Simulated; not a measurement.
# H-terminated Si(111) with 3 oxygen atoms in back bonds of a 2×2 cell: bands and core levels, part 2 of 3

What would XPS and angle-resolved spectra of H-terminated Si(111) with 3 oxygen atoms in back bonds of a 2×2 cell look like?

DFT, PBE, plane-wave PAW, default files, scalar-relativistic.

So far: Starting point; Layer-resolved bands, DOS and potential.

## (2) Layer-resolved bands, DOS and potential (continued)

Peaks of A(k,E) at the labelled points: for each region the eleven nearest the zero at most, each over 6 % of that point's highest, less those above the energy where the solved bands run out; weight and spread sum the levels within three half widths or 0.3 eV, so near peaks share levels. Peaks of the spectral function, the first 40 of 127 rows:

| point | weight on | E (eV) | A (1/eV) | weight near the peak | rms spread of levels (eV) |
| --- | --- | --- | --- | --- | --- |
| K | total | -5.03 | 1.341 | 1.199 | 0.297 |
| K | total | -4.25 | 2.474 | 2.707 | 0.288 |
| K | total | -3.75 | 3.02 | 3.815 | 0.351 |
| K | total | -3.41 | 2.955 | 3.467 | 0.305 |
| K | total | -3.05 | 2.271 | 2.73 | 0.308 |
| K | total | -2.39 | 1.68 | 1.881 | 0.335 |
| K | total | -1.91 | 1.326 | 1.607 | 0.381 |
| K | total | -1.35 | 1.056 | 1.147 | 0.356 |
| K | total | 1.87 | 1.185 | 0.817 | 0.152 |
| K | total | 2.87 | 3.159 | 2.096 | 0.091 |
| K | total | 4.77 | 2.946 | 2.621 | 0.245 |
| K | top | -4.59 | 0.477 | 0.552 | 0.343 |
| K | top | -4.27 | 0.464 | 0.633 | 0.358 |
| K | top | -3.73 | 0.754 | 0.792 | 0.281 |
| K | top | -3.41 | 0.814 | 0.99 | 0.319 |
| K | top | -3.03 | 0.702 | 0.878 | 0.309 |
| K | top | -1.83 | 0.278 | 0.319 | 0.34 |
| K | top | -1.33 | 0.369 | 0.417 | 0.351 |
| K | top | -0.93 | 0.343 | 0.417 | 0.285 |
| K | top | 1.87 | 0.165 | 0.102 | 0.137 |
| K | top | 2.87 | 0.421 | 0.27 | 0.08 |
| K | top | 4.79 | 0.644 | 0.761 | 0.292 |
| K | middle | -4.25 | 1.414 | 1.131 | 0.235 |
| K | middle | -3.79 | 0.854 | 1.42 | 0.368 |
| K | middle | -3.39 | 0.898 | 1.018 | 0.319 |
| K | middle | -3.01 | 0.971 | 1.028 | 0.306 |
| K | middle | -2.37 | 0.975 | 1.106 | 0.323 |
| K | middle | -1.91 | 0.793 | 1.018 | 0.382 |
| K | middle | -1.35 | 0.588 | 0.627 | 0.325 |
| K | middle | -0.69 | 0.389 | 0.249 | 0.171 |
| K | middle | 1.87 | 0.854 | 0.606 | 0.151 |
| K | middle | 2.87 | 1.871 | 1.254 | 0.095 |
| K | middle | 4.77 | 1.195 | 0.983 | 0.221 |
| K | bottom | -6.49 | 0.76 | 0.469 | 0.021 |
| K | bottom | -3.75 | 1.419 | 1.54 | 0.291 |
| K | bottom | -3.45 | 1.254 | 1.445 | 0.246 |
| K | bottom | -2.35 | 0.403 | 0.359 | 0.286 |
| K | bottom | 2.87 | 0.866 | 0.571 | 0.088 |
| K | bottom | 4.75 | 1.112 | 0.876 | 0.194 |
| Γ | total | -3.23 | 1.41 | 0.928 | 0.23 |

The DOS has structure finer than the step of the table below, so its rows give means over 2 eV, whole bins alone (the curve runs from -22.6 to 5.17 eV). Peaks (eV: height): total -2.3: 22.0, -1.2: 22.1, 3.0: 24.8, 4.5: 31.7; Si 3p -2.3: 18.5, -1.2: 19.4, 3.0: 14.8, 4.5: 15.9; Si 3s -9.9: 5.76, -9.4: 8.22, -9.1: 10.4, -8.3: 8.46; O 2p -5.9: 2.82, -5.3: 4.20, -4.5: 3.85, -4.0: 7.52; H 1s -5.1: 1.49, -3.7: 3.23, -3.0: 2.11, -2.5: 1.75.

The DOS by E, zero at the valence-band maximum; means over each step; values in states/eV/cell:

```csv
E (eV),total,Si 3p,Si 3s,O 2p,H 1s,O 2s
-20,2.99,0.456,0.273,0.0290,0.00445,2.21
-18,0,0,0,0,0,0
-16,0,0,0,0,0,0
-14,0,0,0,0,0,0
-12,0.793,0.0911,0.609,0.0678,0.0178,8.5e-4
-10,7.84,1.74,4.90,0.849,0.262,0.0376
-8,6.99,2.11,3.45,0.871,0.473,0.0260
-6,9.25,3.96,2.68,1.57,0.841,0.0727
-4,13.9,7.67,1.14,3.10,1.70,0.0531
-2,15.2,12.6,0.647,0.832,0.815,0.0207
0,4.09,3.38,0.115,0.380,0.0728,0.0278
2,9.92,5.70,2.19,0.176,0.322,0.0535
4,20.9,11.1,2.64,0.106,1.00,0.0925
```

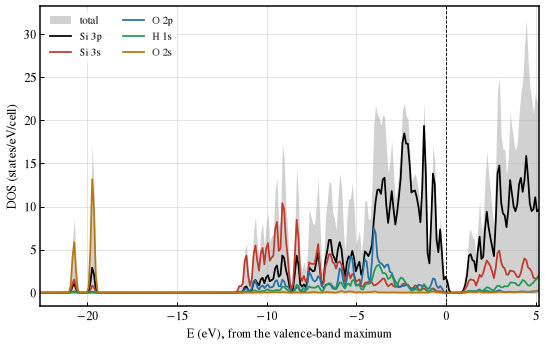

DOS, plotted against E.

Sums over each group's atoms; a table of it gives point samples, which can step over narrow peaks. Table of DOS of the group by E, zero at the valence-band maximum; 7 of 14 lines; values in states/eV:

| E (eV) | other layers: Si 3p | adsorbate: O 2p | layer 3: Si 3p | middle: Si 3p | layer 2: Si 3p | layer 1: Si 3p | other layers: Si 3s |
| --- | --- | --- | --- | --- | --- | --- | --- |
| -22.5 | 0 | 0 | 0 | 0 | 0 | 0 | 0 |
| -20.0 | 0 | 0.00199 | 3.6e-4 | 4.8e-5 | 0.0222 | 0.0360 | 0 |
| -17.5 | 0 | 0 | 0 | 0 | 0 | 0 | 0 |
| -15.0 | 0 | 0 | 0 | 0 | 0 | 0 | 0 |
| -12.5 | 0 | 0 | 0 | 0 | 0 | 0 | 0 |
| -10.0 | 0.741 | 0.843 | 0.269 | 0.350 | 0.315 | 0.161 | 2.63 |
| -7.5 | 0.314 | 1.91 | 0.223 | 0.368 | 1.34 | 0.455 | 0.433 |
| -5.0 | 0.594 | 1.17 | 0.706 | 0.458 | 0.466 | 0.761 | 0.339 |
| -2.5 | 4.87 | 0.733 | 3.05 | 3.75 | 1.25 | 1.47 | 0.355 |
| 0.0 | 0.762 | 0.0612 | 0.414 | 0.297 | 0.0948 | 0.187 | 0.00334 |
| 2.5 | 2.25 | 0.111 | 1.10 | 1.09 | 1.03 | 0.690 | 0.942 |
| 5.0 | 3.59 | 0.151 | 1.50 | 1.65 | 1.33 | 2.10 | 0.541 |

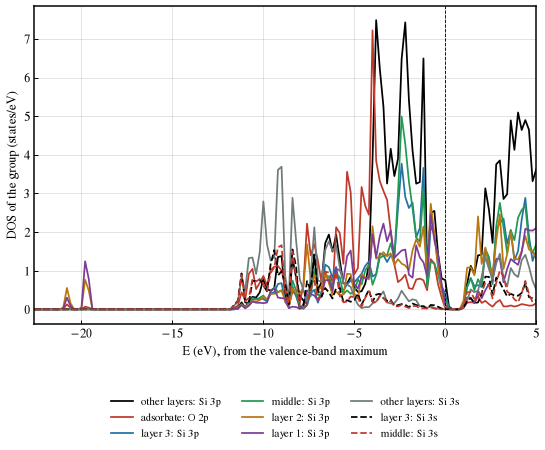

DOS of the group, plotted against E.

This run's widths, added to any smearing of the DOS itself: Gaussian 0.6 eV, Lorentzian 0.2 eV plus 0.03 an eV of depth. The intensity by binding energy, zero at the valence-band maximum; values in % of the maximum within 13 eV:

```
binding energy (eV)  21.2 eV  100 eV  1486.7 eV  5414.7 eV
                0.0     7.51    10.9       9.13       3.97
                2.5     43.4    42.7       43.7       23.3
                5.0     55.0    58.7       45.8       35.4
                7.5     33.1    38.4       65.4       60.4
               10.0     19.7    26.6       79.7       79.7
               12.5        -    1.92       5.09       4.82
               15.0        -    1.05       2.24       1.70
               17.5        -    2.73       5.54       3.37
               20.0        -    46.8       94.8       54.6
               22.5        -    2.90       5.96       3.56
```

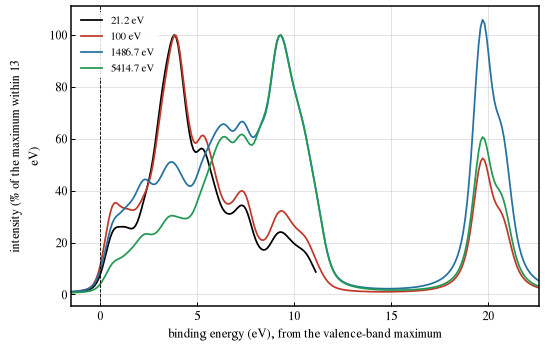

Intensity, plotted against binding energy.

Maxima picked by a test of local sharpness, so broad peaks and shoulders can be missing; peaks within 0.45 eV of a curve's cut are left out. Valence peaks, by row:

```
photon energy (eV)  binding energy (eV)  height (% of the maximum within 13 eV)  main shell  its share (%)
              21.2                9.301                                   24.07        O 2p          69.73
              21.2                7.301                                   34.39        O 2p          71.62
              21.2                5.251                                    56.3        O 2p          74.12
              21.2                3.851                                     100        O 2p          71.79
              21.2                1.151                                   26.09        O 2p          59.55
               100                19.75                                   52.51        O 2s          95.03
               100                9.351                                   32.23        O 2p          60.29
               100                7.301                                   39.97        O 2p          71.17
               100                5.301                                   61.35        O 2p          78.55
               100                3.851                                     100        O 2p          82.89
               100               0.8006                                   35.37        O 2p             56
              1487                19.75                                   105.9        O 2s          94.85
              1487                9.301                                     100       Si 3s          91.36
              1487                7.351                                   66.66       Si 3s           84.8
              1487                6.351                                   65.63       Si 3s          79.58
              1487                3.701                                   51.08       Si 3s          42.99
              1487                2.351                                   44.36       Si 3p          59.56
              5415                19.75                                   60.72        O 2s          93.14
              5415                9.301                                     100       Si 3s          97.27
              5415                7.301                                   61.69       Si 3s          95.37
              5415                6.401                                    60.8       Si 3s          93.67
              5415                3.701                                   30.37       Si 3s          75.34
```

From the valence-band maximum. The planar mean, electrostatic potential by z:

```
z (Å)  planar mean, electrostatic potential (eV)
    0                                       4.93
    1                                       4.83
    2                                       4.77
    3                                       4.77
    4                                       4.77
    5                                       4.77
    6                                       4.63
    7                                       2.22
    8                                      -3.93
    9                                      -10.9
   10                                     0.0887
   11                                      -1.74
   12                                      -11.1
   13                                      -1.99
   14                                      0.111
   15                                      -10.8
   16                                      -3.97
   17                                      0.253
   18                                       4.43
   19                                       4.91
   20                                       5.01
   21                                       5.02
   22                                       5.02
   23                                       5.02
   24                                       5.00
```

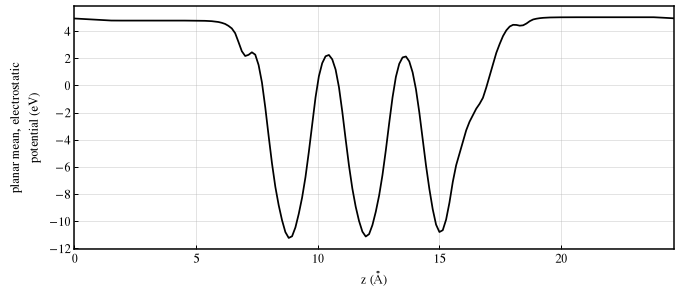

Planar mean, electrostatic potential against z.

The intensity has structure finer than the step of the table below, so its rows give means over 2 eV, whole bins alone (the curve runs from -22.6 to 1.47 eV). Peaks (eV: height): Si K-beta -2.2: 99.9; Si K-beta, E along x -2.1: 101; Si K-beta, E along y -2.1: 101; Si K-beta, E along z -2.4: 104; Si L2,3 -9.1: 99.6, -8.3: 67.7, -7.2: 56.8, -6.4: 56.6.

Shapes are the site's partial DOS without matrix elements, which overweights lines from ligand s bands. Table of intensity by emission energy less the core level's binding energy, zero at the valence-band maximum; means over each step; 7 of 9 lines; values in % of the unpolarised maximum:

```csv
emission energy less the core level's binding energy (eV),Si K-beta,"Si K-beta, E along x","Si K-beta, E along y","Si K-beta, E along z","Si L2,3",O K,"O K, E along x"
-20,2.41,2.20,2.20,2.84,3.11,0.531,0.518
-18,0.705,0.695,0.695,0.725,0.441,0.181,0.162
-16,0.481,0.477,0.477,0.489,0.410,0.224,0.207
-14,0.718,0.724,0.724,0.707,0.855,0.425,0.386
-12,2.29,2.35,2.35,2.16,10.8,2.82,2.50
-10,11.9,12.9,12.9,10.0,69.1,16.8,14.2
-8,17.4,18.6,18.6,15.0,53.9,19.5,15.4
-6,30.0,25.6,25.6,38.8,42.2,34.8,37.6
-4,56.5,52.8,52.8,63.8,18.7,66.3,66.9
-2,85.9,87.6,87.6,82.5,10.6,21.4,25.8
0,29.7,33.8,33.8,21.4,2.02,9.01,12.9
```

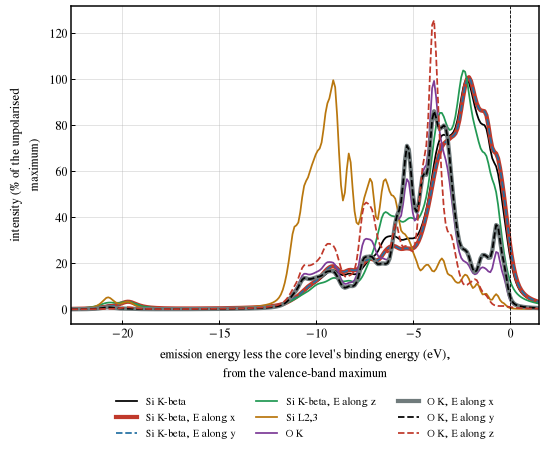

Intensity, plotted against emission energy less the core level's binding energy.

Window up to 5.2 eV. Shell moments, by row:

| element | shell | occupied states an atom | centre of occupied part (eV) | rms width of occupied part (eV) | centre up to the window's top (eV) | rms width up to the window's top (eV) |
| --- | --- | --- | --- | --- | --- | --- |
| H | 1s | 1.046 | -4.742 | 2.345 | -2.422 | 4.344 |
| O | 2s | 1.635 | -18.59 | 4.453 | -17.06 | 7.111 |
| O | 2p | 5.136 | -5.144 | 2.715 | -4.826 | 3.102 |
| Si | 3s | 1.15 | -7.999 | 3.006 | -4.955 | 5.657 |
| Si | 3p | 2.67 | -3.854 | 3.178 | -1.173 | 4.419 |

Recipe: projected DOS times atomic cross section and asymmetry factor (linear light, 30° from the polarisation), occupied states only, Fermi edge at 77 K, a Lorentzian width of 0.2 eV growing by 0.03 eV per eV of binding energy, and a resolution of 0.6 eV. Each atom is damped by exp[−depth/(λ cos θ)], θ = 60° from the normal, λ from the universal curve. Curves are cut 10 eV under the photon energy, above any shell that the free atom's threshold puts out of reach, or at the lower edge of the window: 11.2 eV at 21.2 eV, 22.7 eV at 100 eV, 22.7 eV at 1486.7 eV and 22.7 eV at 5414.7 eV. Matrix elements of the solid and inelastic losses aren't modelled, nor non-dipole terms, which matter above 3 keV.

How the area divides among the shells (%):

```
shell  21.2 eV  100 eV  1486.7 eV  5414.7 eV
 H 1s     22.6     1.3        0.1        0.0
 O 2s      0.0    19.3       26.7       19.5
 O 2p     67.8    57.4        3.3        0.6
Si 3s      3.5     7.7       54.8       75.0
Si 3p      6.2    14.3       15.1        4.9
```

Regions along c: top from 15.1 to 22.4 Å, middle from 9.7 to 15.1 Å, bottom from 3.0 to 9.7 Å. The top region's edge passes close to a layer, so the weights are only a guide.

The largest force component on a free atom is 0.017 eV/Å, so the atoms are at rest for these settings too.

Measured cost: 2.7 min on 4 threads of Intel Xeon at 2.80GHz (Skylake/Cascade Lake), shared host (SCF, states at listed k-points, fields at the nuclei and DOS, PBE, Si24H8O3, 35 atoms, k-mesh 3×3×1, cutoff 420 eV).

(Part 2 of 3 ends here.)

[Logs are printed without paths, hosts, clocks, repeated set-up lines and the standing remarks that a program may print on its own settings, such as how far it seeks lower states.]

[Hosts, paths, dates, database ids (printed as entryN), source tags and the programs' standing remarks are cut or masked in the printed files.]

[Maps of the electrostatic potential energy from the program leave out the sawtooth potential of an applied field or a dipole correction, so their vacuum need not be flat; work functions include it.]
